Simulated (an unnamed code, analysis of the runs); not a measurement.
# Scatterers in a linear C chain, part 5 of 5

Which defect blocks the current most, and in which spin?

unnamed code; DFT RPBE, plane waves, PAW; relaxation of a chain's period (the session's first sound run).

So far, transmission at the energy nearest the Fermi level, one spin: step 5 (transmission between the leads, defect one C replaced by Al) 0.468; step 8 (the open system, defect one C replaced by Cd) 0.160.

## 10. The open system, defect one atom moved sideways, not relaxed

This step: DFT RPBE, plane waves, PAW; transmission of a junction in a chain (unnamed code).

System of this step: linear C chain, one atom moved sideways, not relaxed. The cell holds 16 atoms: 16 C. Its edges and angles: a = 7.500 Å, b = 7.500 Å, c = 20.588 Å, α = 90.0°, β = 90.0°, γ = 90.0°. Regions: held atoms, 8 atoms (8 C); free atoms, 8 atoms (8 C). Vacuum lies along a and b. The structure's axis is c.

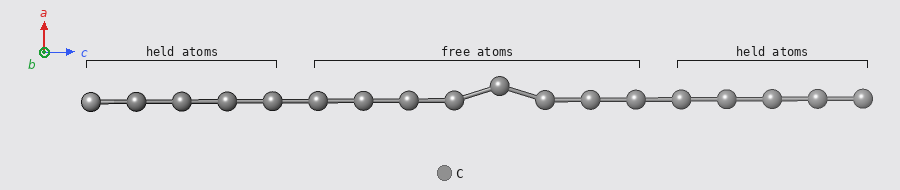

The cell of this step (carbon grey). Some periodic images of atoms are drawn too.

The transmission is computed for this geometry in the same way.

input.yaml reads:

```yaml
crystal:
  lattice:
    - [7.5, 0.0, 0.0]
    - [0.0, 7.5, 0.0]
    - [0.0, 0.0, 20.5876434934]
  atoms:
    - { symbol: C, position: [0.5, 0.5, 0.0] }
    - { symbol: C, position: [0.5, 0.5, 0.0625] }
    - { symbol: C, position: [0.5, 0.5, 0.125] }
    - { symbol: C, position: [0.5, 0.5, 0.1875] }
    - { symbol: C, position: [0.5, 0.5, 0.25] }
    - { symbol: C, position: [0.5, 0.5, 0.3125] }
    - { symbol: C, position: [0.5, 0.5, 0.375] }
    - { symbol: C, position: [0.5, 0.5, 0.4375] }
    - { symbol: C, position: [0.553333333, 0.5, 0.5] }
    - { symbol: C, position: [0.5, 0.5, 0.5625] }
    - { symbol: C, position: [0.5, 0.5, 0.625] }
    - { symbol: C, position: [0.5, 0.5, 0.6875] }
    - { symbol: C, position: [0.5, 0.5, 0.75] }
    - { symbol: C, position: [0.5, 0.5, 0.8125] }
    - { symbol: C, position: [0.5, 0.5, 0.875] }
    - { symbol: C, position: [0.5, 0.5, 0.9375] }
kpoints:
  mp_grid: { grid: [1, 1, 6] }
scf:
  occupations: { method: fermi_dirac, width: 0.05 }
hamiltonian:
  xc: rpbe
output:
  transmission:
    e_range: [-2, 2]
    de: 0.035
    kmesh: [1, 1]
    reduced_basis: true
    leads: [[15, 0]]
  dos: { projected: true, e_range: [-4, 3] }
  write_potential: true
  write_density: true
  volumetric_format: npy
```

Run with:

```console
$ dft run input.yaml --threads 4 --pin off --max-ram 8192MiB --backend cpu --events-out ev --progress --plain --runs-dir out
```

Numbers of over 12 decimals in the logs are rounded to 6 here.

Output:

```text
[...]
Crystal: 16 atoms, lattice volume = 1158.055 Å³
Basis set: ecut = 420 eV, 22709 PW (Γ)
Bands: 48, of which v1, the nominal top of the filled ones, is band 32 counted from 1 (31 counted from 0)
Symmetry: 4 space group operations
[...]
k-points: 4 of 6
[...]
SCF iter   1: F=—  HF=-4021.309901 eV  |F-HF|=—  |Δ(HF+E_count)|=         —  Δρ=2.71e-3  dr2=4.25e-2  ethr=1.77e-3  ⟨swp⟩=13.0  Hψ=1377  notcnv=0  defer=18
[...]
SCF iter   7: F=-4021.297979 eV  HF=-4021.297979 eV  |F-HF|=3.15e-9  |Δ(HF+E_count)|=   1.08e-7  Δρ=6.41e-7  dr2=1.21e-8  ethr=1.56e-10  ⟨swp⟩=24.2  Hψ=1167  notcnv=0
SCF 1 converged in 7 iterations: F = -4021.297979 eV  dr2 = 1.21e-8
[...]
transmission: 26 of 156 steps passed
transmission: 52 of 156 steps passed
[...]
transmission: 156 of 156 steps passed
[...]
SCF converged after 7 iterations
Free energy (F): -4021.297979 eV
[...]
Internal energy: -4021.258077 eV  (E = F + TS)
E sigma→0 (E₀):  -4021.278028 eV
Entropy (-TS):   -0.039902 eV (-2.494 meV/atom)
Fermi energy:    -3.768837 eV
[...]
--- Band table (eV) ---
  k-point 0: bands = [... 28 lower, -6.0048, -5.9713, -3.8550, -3.7697, -3.7392, -3.7244, -1.2653, -0.9662, ... 12 higher]
  k-point 1: bands = [... 28 lower, -5.6900, -5.6617, -4.2192, -4.1506, -3.3924, -3.2975, -1.6055, -1.4160, ... 12 higher]
  k-point 2: bands = [... 28 lower, -5.3461, -5.3096, -4.6081, -4.5531, -2.9656, -2.8483, -2.0542, -1.9057, ... 12 higher]
  k-point 3: bands = [... 28 lower, -5.0147, -4.9548, -4.9543, -4.9253, -2.6004, -2.4283, -2.4051, -2.3628, ... 12 higher]
--- Transmission ---
  basis      : 497 plane waves across, 26 finite elements along
  points     : 1, standing for a mesh of 1 x 1
[...]
filled         : 0.1 meV under the level at which it is neutral
    channels       : 2.000000e0 a spin
[...]
junction   : crystal 0 to crystal 0, 0.11 to 19.41 Å
    transmission   : 1.987515e0 a spin
[...]
conductance    : 2.7376e14 S/m² at 300 K (2.7376e14 on every other energy)
[...]
resistance     : 2.2920e-5 Ω µm² beyond half of each lead's own
```

The job ended after 20 s (4 threads of Arm Neoverse V1, shared host; peak memory 1.2 GiB).

Numbers from this step:

```
energy at zero smearing                                      : -4021.2780 eV
transmission at the energy nearest the Fermi level, one spin : 1.988
step of the lead's Hamiltonian                               : 4.1 meV
conductance of the junction                                  : 1.987 G₀
```

The transmission, one spin by energy, zero at the Fermi level:

```
energy (eV)  transmission, one spin
    -2.0000                    1.99
    -1.7550                    1.99
    -1.5100                    1.99
    -1.2650                    1.99
    -0.9850                    1.99
    -0.7400                    1.99
    -0.4950                    1.99
    -0.2500                    1.99
    -0.0050                    1.99
     0.2400                    1.98
     0.4850                    1.98
     0.7650                    1.97
     1.0100                    1.97
     1.2550                    1.96
     1.5000                    1.95
     1.7450                    1.94
```

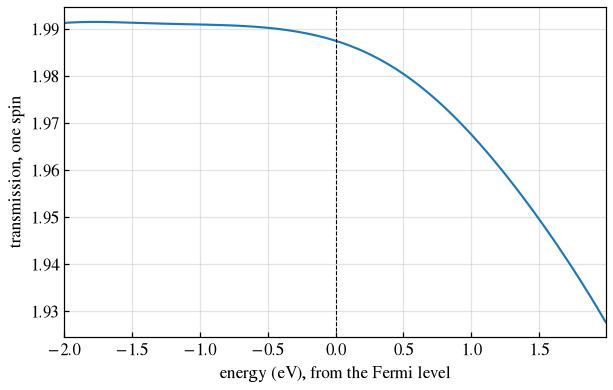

Transmission, one spin against energy.

The open channels of the lead, one spin stays at 2 for energy from -2 to 1.99 eV.

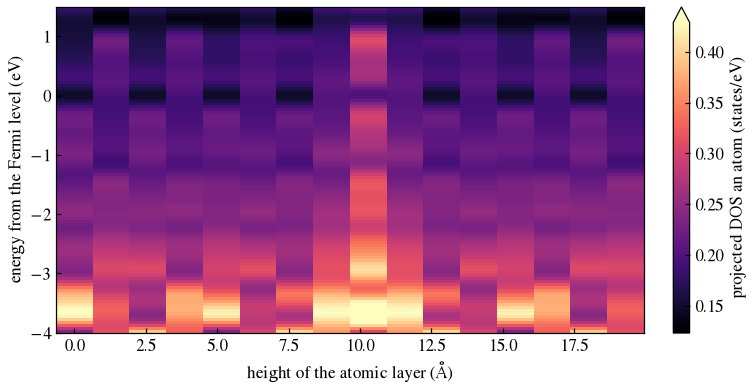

Projected DOS an atom over height of the atomic layer and energy from the Fermi level. Layers: C C C C C C C C C C C C C C C C (hydrogen named only where alone); broadened by a Gaussian of 0.15 eV, since few k-points sample the long cell.

The conductance is 1.99 G₀, with 2 channels a spin open in the lead. The lead's Hamiltonian steps by 4.1 meV, which the program lets pass, though it counts in the error estimate.

## 11. Conductance and thermopower from T(E)

This step: Landauer integrals over the computed T(E), interpolated linearly between its energies (analysis of the runs above).

This step gave:

```
conductance at 300 K, interpolated from T(E) : 1.987 G₀
thermopower at 300 K                         : 0.03337 μV/K
Lorenz number over L0                        : 0.9994
```

T(E) held rigid; rough near sharp steps of T(E). Conductance at 300 K against shift of the leads' level:

```
shift of the leads' level (eV)  conductance at 300 K (G₀)
                         -1.50                       1.99
                         -1.25                       1.99
                         -1.00                       1.99
                         -0.75                       1.99
                         -0.50                       1.99
                         -0.25                       1.99
                          0.00                       1.99
                          0.25                       1.98
                          0.50                       1.98
                          0.75                       1.97
                          1.00                       1.97
                          1.25                       1.96
                          1.50                       1.95
```

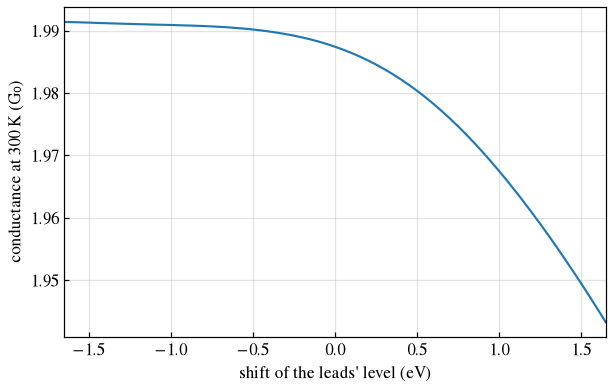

Conductance at 300 K against shift of the leads' level.

T(E) held rigid; rough near sharp steps of T(E). Thermopower at 300 K against shift of the leads' level:

```
shift of the leads' level (eV)  thermopower at 300 K (μV/K)
                         -1.50                      0.00313
                         -1.25                      0.00275
                         -1.00                      0.00258
                         -0.75                      0.00473
                         -0.50                       0.0103
                         -0.25                       0.0195
                          0.00                       0.0334
                          0.25                       0.0517
                          0.50                       0.0732
                          0.75                       0.0956
                          1.00                        0.117
                          1.25                        0.135
                          1.50                        0.151
```

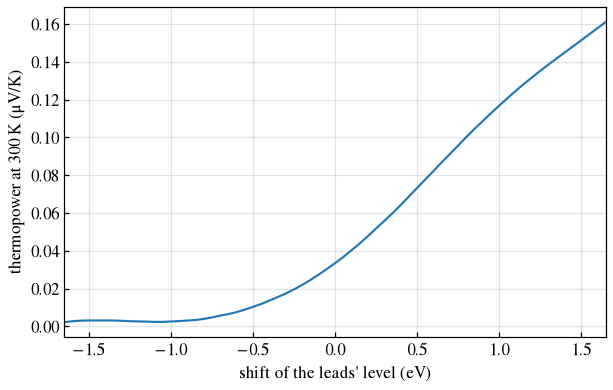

Thermopower at 300 K against shift of the leads' level.

The two levels move by half the bias each and T(E) is held rigid. Table of current from the zero-bias T(E) by bias:

```
bias (V)  current from the zero-bias T(E) (μA)
   0.000                                     0
   0.100                                  15.4
   0.200                                  30.8
   0.300                                  46.2
   0.400                                  61.6
   0.500                                  77.0
   0.600                                  92.4
   0.700                                   108
   0.800                                   123
   0.900                                   139
   1.000                                   154
   1.100                                   169
   1.200                                   185
   1.300                                   200
   1.400                                   215
   1.500                                   231
   1.600                                   246
   1.700                                   262
   1.800                                   277
   1.900                                   292
   2.000                                   308
```

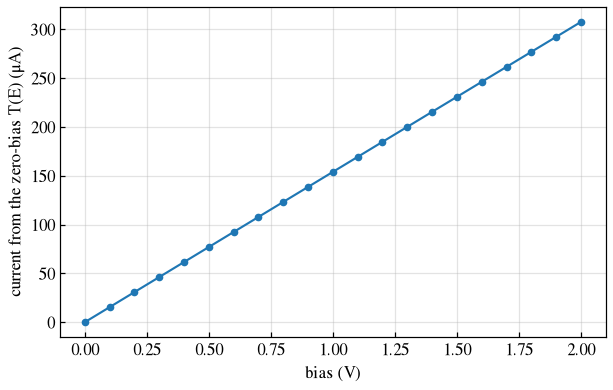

Current from the zero-bias T(E) against bias.

The thermopower is 0.0334 μV/K. The Lorenz ratio is 1.00, where the Wiedemann-Franz law gives 1. Moving the level by up to 0.1 eV either way gives 0.027 to 0.040 μV/K.

## 12. A varied input

This step: DFT RPBE, plane waves, PAW; transmission of a junction in a chain; changed: output.transmission.e_range = [-0.5, 0.5], output.transmission.de = 0.1, output.transmission.temperature = 900.0 (unnamed code).

System of this step: linear C chain, one C replaced by Al. The cell holds 16 atoms: 15 C and 1 Al. Its edges and angles: a = 7.500 Å, b = 7.500 Å, c = 21.398 Å, α = 90.0°, β = 90.0°, γ = 90.0°. Regions: held atoms, 7 atoms (7 C); free atoms, 9 atoms (8 C and 1 Al). Vacuum lies along a and b. The structure's axis is c.

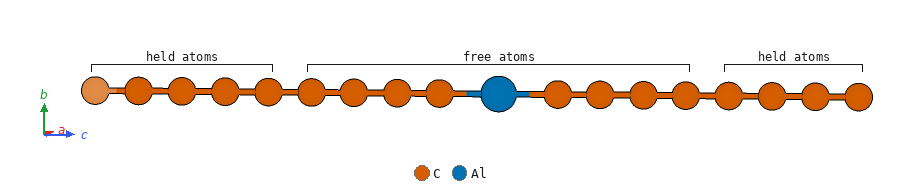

The cell of this step (carbon orange, aluminium blue). Some periodic images of atoms are drawn too.

The atoms of the transmission run (one C replaced by Al) are kept and the input is varied, to see whether the result depends on it. The ELF is not written this time.

input.yaml reads:

```yaml
crystal:
  lattice:
    - [7.5, 0.0, 0.0]
    - [0.0, 7.5, 0.0]
    - [0.0, 0.0, 21.3976434934]
  atoms:
    - { symbol: C, position: [0.5, 0.5, 0.0] }
    - { symbol: C, position: [0.5, 0.5, 0.060134085] }
    - { symbol: C, position: [0.5, 0.5, 0.120268171] }
    - { symbol: C, position: [0.5, 0.5, 0.180402256] }
    - { symbol: C, position: [0.5, 0.5, 0.2401784169] }
    - { symbol: C, position: [0.5, 0.5, 0.2988767178] }
    - { symbol: C, position: [0.5, 0.5, 0.3592820437] }
    - { symbol: C, position: [0.5, 0.5, 0.4177891303] }
    - { symbol: Al, position: [0.5, 0.5, 0.5] }
    - { symbol: C, position: [0.5, 0.5, 0.5822108697] }
    - { symbol: C, position: [0.5, 0.5, 0.6407179563] }
    - { symbol: C, position: [0.5, 0.5, 0.7011232822] }
    - { symbol: C, position: [0.5, 0.5, 0.7598215831] }
    - { symbol: C, position: [0.5, 0.5, 0.819597744] }
    - { symbol: C, position: [0.5, 0.5, 0.879731829] }
    - { symbol: C, position: [0.5, 0.5, 0.939865915] }
kpoints:
  mp_grid: { grid: [1, 1, 6] }
scf:
  occupations: { method: fermi_dirac, width: 0.05 }
hamiltonian:
  xc: rpbe
output:
  transmission:
    e_range: [-0.5, 0.5]
    de: 0.1
    kmesh: [1, 1]
    reduced_basis: true
    leads: [[15, 0]]
    temperature: 900.0
  dos: { projected: true, e_range: [-4, 3] }
  write_potential: true
  write_density: true
  volumetric_format: npy
```

Output:

```text
[...]
Crystal: 16 atoms, lattice volume = 1203.617 Å³
Basis set: ecut = 420 eV, 23543 PW (Γ)
Bands: 48, of which v1, the nominal top of the filled ones, is band 32 counted from 1 (31 counted from 0)
Symmetry: 16 space group operations
[...]
k-points: 4 of 6
[...]
SCF iter   1: F=—  HF=-4308.503978 eV  |F-HF|=—  |Δ(HF+E_count)|=         —  Δρ=4.11e-3  dr2=4.16e-1  ethr=1.77e-3  ⟨swp⟩=12.8  Hψ=1373  notcnv=0  defer=14
[...]
SCF iter  12: F=-4308.443011 eV  HF=-4308.443011 eV  |F-HF|=1.73e-9  |Δ(HF+E_count)|=   2.48e-8  Δρ=5.05e-7  dr2=3.56e-9  ethr=1.59e-10  ⟨swp⟩=20.5  Hψ=1050  notcnv=0
SCF 1 converged in 12 iterations: F = -4308.443011 eV  dr2 = 3.56e-9
[...]
transmission: 27 of 162 steps passed
transmission: 54 of 162 steps passed
[...]
transmission: 162 of 162 steps passed
[...]
SCF converged after 12 iterations
Free energy (F): -4308.443011 eV
[...]
Internal energy: -4308.378389 eV  (E = F + TS)
E sigma→0 (E₀):  -4308.410700 eV
Entropy (-TS):   -0.064622 eV (-4.039 meV/atom)
Fermi energy:    -3.528079 eV
[...]
--- Band table (eV) ---
  k-point 0: bands = [... 28 lower, -4.9340, -4.9340, -3.4571, -3.4571, -2.7424, -2.7424, -1.1307, -0.6662, ... 12 higher]
  k-point 1: bands = [... 28 lower, -4.8851, -4.8851, -3.5633, -3.5633, -2.6024, -2.6024, -1.1307, -1.0094, ... 12 higher]
  k-point 2: bands = [... 28 lower, -4.7839, -4.7839, -3.7372, -3.7372, -2.3218, -2.3218, -1.3979, -1.3979, ... 12 higher]
  k-point 3: bands = [... 28 lower, -4.7289, -4.7289, -3.8183, -3.8183, -2.1248, -2.1248, -1.6254, -1.6254, ... 12 higher]
--- Transmission ---
  basis      : 497 plane waves across, 27 finite elements along
  points     : 1, standing for a mesh of 1 x 1
[...]
channels       : 2.000000e0 a spin
    conductance    : none, the energies end too early or step too widely for 900 K: set another output.transmission.e_range or a lower de, or, where they end at an eighth of basis.ecutwfc, a higher one
  junction   : crystal 0 to crystal 0, 0.11 to 20.22 Å
    transmission   : 4.698420e-1 a spin
[...]
```

Run time: 12 s. Hardware: 4 threads; peak memory 1.6 GiB.

This step gave:

| Quantity | Value |
| --- | --- |
| energy at zero smearing | -4308.4107 eV |
| transmission at the energy nearest the Fermi level, one spin | 0.4698 |
| step of the lead's Hamiltonian | 12.1 meV |

The transmission, one spin by energy, zero at the Fermi level:

```
energy (eV)  transmission, one spin
     -0.500                   0.293
     -0.400                   0.322
     -0.300                   0.354
     -0.200                   0.390
     -0.100                   0.428
      0.000                   0.470
      0.100                   0.514
      0.200                   0.561
      0.300                   0.610
      0.400                   0.660
      0.500                   0.711
```

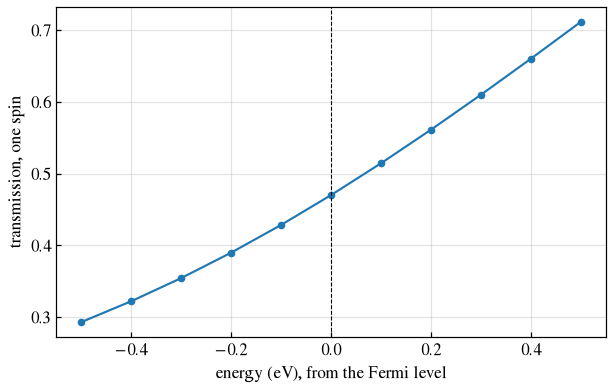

Transmission, one spin, plotted against energy.

The open channels of the lead, one spin stays at 2 for energy from -0.5 to 0.5 eV.

It took 12 s against 18 s for the run it varies; the program gives no conductance for this window, step and temperature, so that result is lost.

The two runs compared:

```
                                                    quantity  this run  the run it varies  difference
transmission at the energy nearest the Fermi level, one spin   0.46984            0.46769     0.00215
```

## 13. Summary of results

```yaml
conductance_of_the_perfect_wire: 2.00 G₀
conductance_one_c_replaced_by_al: 0.470 G₀
thermopower_one_c_replaced_by_al: -6.70 μV/K
conductance_one_c_replaced_by_cd: 0.160 G₀
thermopower_one_c_replaced_by_cd: -2.62 μV/K
conductance_one_atom_moved_sideways_not_relaxed: 1.99 G₀
thermopower_one_atom_moved_sideways_not_relaxed: 0.0334 μV/K
```

**Reading.** The lowest conductance comes with one C replaced by Cd (0.160 G₀) and the highest with one atom moved sideways, not relaxed (1.99 G₀). With one C replaced by Al, 24 % of the conductance of that run's own lead (2.00 G₀) is left, so it blocks most of the current. With one C replaced by Cd, 8 % of the conductance of that run's own lead (2.00 G₀) is left, so it blocks most of the current. With one atom moved sideways, not relaxed, 99 % of the conductance of that run's own lead (2.00 G₀) is left, so it scatters little at the Fermi level. Transport is coherent and elastic here: the atoms are frozen, so scattering by vibrations plays no part. The free region is short: held atoms still bear up to 2.0 eV/Å after a relaxation. One term of the program's error estimate for a conductance, of a junction or of the perfect wire, reaches 12 % in this session. A cell with an odd number of electrons ran without spin; a level of the scatterer near the Fermi level could split if spin were allowed. The lead's cell of one atom keeps the chain straight and evenly spaced; a zigzag or dimerised form may lie lower.

[Logs are printed without paths, hosts, clocks, repeated set-up lines and the standing remarks that a program may print on its own settings, such as how far it seeks lower states.]

[Hosts, paths, dates, database ids (printed as entryN), source tags and the programs' standing remarks are cut or masked in the printed files.]
